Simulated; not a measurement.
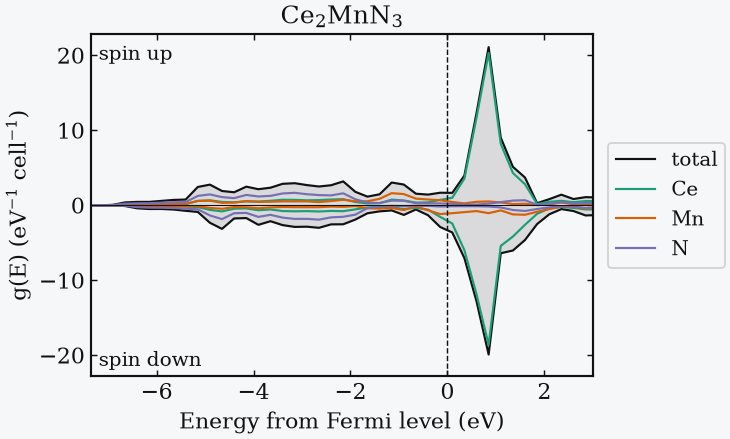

Density of states. Energies are counted from the Fermi level. The partial curves are projected on Löwdin-orthogonalised atomic shells. Spin-down states are drawn negative.

System: Ce2MnN3, space group P1, 6 atoms in the cell.

Level of theory: DFT with PBE, PAW plane waves, spin-polarised, 6×5×3 k mesh, 420 eV cutoff, Fermi-Dirac smearing of 0.093 eV.

**What is the density of states at the Fermi level?**

It is a metal. The density of states at the Fermi level isn't well fixed here: it changes fast, and within 0.3 eV it runs from 3.5 to 9.9 per eV and cell.

**Which states dominate at the Fermi level?**

By projected weight, the states within 0.3 eV of the Fermi level are Ce (60 %) and Mn (35 %).

The run may have settled in a state above the lowest, so this need not be the ground state. The cell is at 11 GPa in this functional.

Time and hardware: the run behind this (6 atoms in its input) took 35 s on one thread (processor not recorded). The program was a development build.
